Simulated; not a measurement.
**CdAg: from a guess to a relaxed structure**

Where does this trial cell of CdAg go when cell and atoms are let free?

Program: an electronic-structure code. Level of theory: DFT PBE, scalar-relativistic, plane waves, PAW. These are calculated values, not measurements.

### 1 The structure to begin with

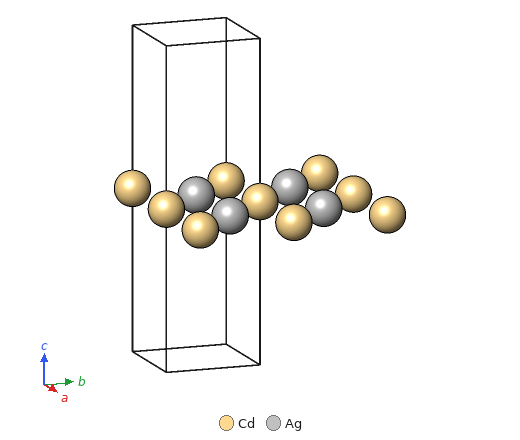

The starting structure, seen slightly off an axis (cadmium orange, silver light grey). 2×2×1 cells are drawn. Atoms on the faces are drawn again on the opposite ones.

Coordinates:

```
Cd Ag
1.0
     4.16160    0.00000    0.00000
     0.00000    4.16160    0.00000
     0.00000    0.00000   14.00000
Cd Ag
1 1
Direct
  0.00000 0.00000 0.50000
  0.50000 0.50000 0.50000
```

Recipe of the guess: random sheet by layer group and Wyckoff sites. Its size is a rough estimate.

Only a and b are periodic; c spans vacuum, so the box's volume, pressure and space group aren't properties of the sheet.

### 2 A first look at the guess

input.yaml

```yaml
crystal:
  lattice:
    - [4.161605, 0.0, 0.0]
    - [0.0, 4.161605, 0.0]
    - [0.0, 0.0, 14.0]
  atoms:
    - { symbol: Cd, position: [0.0, 0.0, 0.5] }
    - { symbol: Ag, position: [0.5, 0.5, 0.5] }
  periodic: [true, true, false]
basis:
  ecutwfc: 420
kpoints:
  mp_grid: { grid: [4, 4, 1] }
hamiltonian:
  xc: pbe
scf:
  occupations: { method: gaussian, width: 0.1 }
  lower_state_search: "off"
output:
  forces: true
  stress: true
  eigenvalues: true
```

Run with:

```sh
$ dft run input.yaml --threads 1 --pin off --max-ram 2048MiB --backend cpu --events-out ev --progress --plain --runs-dir out
```

The program printed, cut to the lines that bear on the results:

```text
Warning: crystal.periodic: the lattice vector that does not repeat stood 0.000° off the slab's normal, 14.000 Å along it as the deck builds it. The run solves the slab on a vector along the normal, 23.800 Å long, with every atom where it was (on the deck's vector they left 14.00 Å outside [...]
Warning: RAYON_NUM_THREADS=1 ignored (pool sized by the plan → 1); use --threads N
[...]
Pseudopotentials: kind: paw
Pseudopotential: Cd, paw, valence charge 20, recommended cutoff 420 eV (normal), Cd.paw
Pseudopotential: Ag, paw, valence charge 19, recommended cutoff 420 eV (normal), Ag.paw
Functional definition: PBE
[...]
Crystal: 2 atoms, lattice volume = 412.191 Å³
Basis set: ecut = 420 eV, 8023 PW (Γ), exchange–correlation on 60×60×320 points (8 copies of the dense FFT grid, shifted against one another)
[...]
SCF iter   1: F=—  HF=-15843.952580 eV  |F-HF|=—  |Δ(HF+E_count)|=         —  Δρ=8.60e-4  dr2=7.14e-3  ethr=1.77e-3  ⟨swp⟩=11.2  Hψ=877  notcnv=0
[...]
SCF iter   7: F=-15843.955156 eV  HF=-15843.955156 eV  |F-HF|=1.50e-8  |Δ(HF+E_count)|=   6.07e-8  Δρ=3.23e-6  dr2=3.25e-8  ethr=2.56e-10  ⟨swp⟩=7.8  Hψ=638  notcnv=0
[...]
SCF converged after 7 iterations
Free energy (F): -15843.955156 eV
[...]
E sigma→0 (E₀):  -15843.953893 eV
Entropy (-TS):   -0.002525 eV (-1.263 meV/atom)
Fermi energy:    -3.432962 eV
[...]
--- Forces (eV/Å), atoms counted from 1 ---
  atom   1  Cd    -0.00000000    -0.00000000     0.00000000
  atom   2  Ag     0.00000000     0.00000000     0.00000000
[...]
--- 2D stress c σ (N/m, compression-positive) ---
       -2.179315       0.000000       0.000000
        0.000000      -2.179315       0.000000
        0.000000       0.000000       0.000000
  P = ½ c Tr σ = -2.1793 N/m
--- Band table (eV; the first three rows and the last of 6) ---
[... band rows left out ...]
[...]
  ° read free of the cell's end (the report's vacuum.weakly_bound_levels)
```

Wall time 4.2 s (1 thread of Arm Neoverse V1, shared host); peak memory 0.49 GiB.

From the probe: largest force 0.00 eV/Å, gap on this mesh none (metal). A cheap, loose relaxation comes first.

(Part 1 of 3 ends here.)
